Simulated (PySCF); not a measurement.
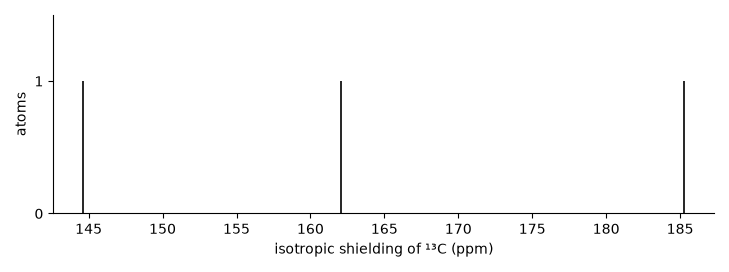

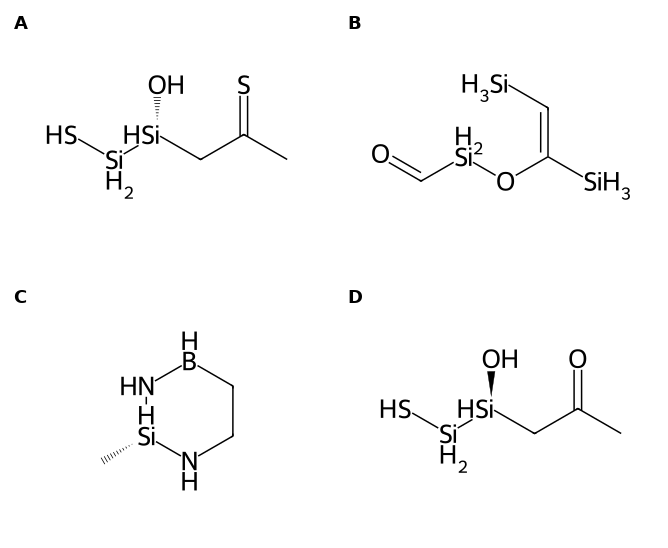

The sticks are computed shieldings of one of the molecules, for one fixed geometry (GFN2-xTB) with near-equal lines merged to their mean. Low shielding means a high chemical shift. Method: GIAO PBE0/pcSseg-1 NMR shielding, non-relativistic, gas phase (PySCF 2.14.0).

Match the spectrum to a structure.

C, `C[Si@@H]1NBCCN1`. Its 3 C atoms give lines at 144.6, 162.0, 185.3 ppm.

The geometry is semi-empirical. Around B, Si such bond lengths and angles can be off by a tenth of an ångström or more and by several degrees, and values that hang on the shape move with them.

Run times: 4 timed runs behind this (PBE0/pcSseg-1 NMR shielding; inputs of 18 atoms) needed 61 to 91 s of wall time each, on one thread of Arm Neoverse N1. The hosts were shared with other jobs.
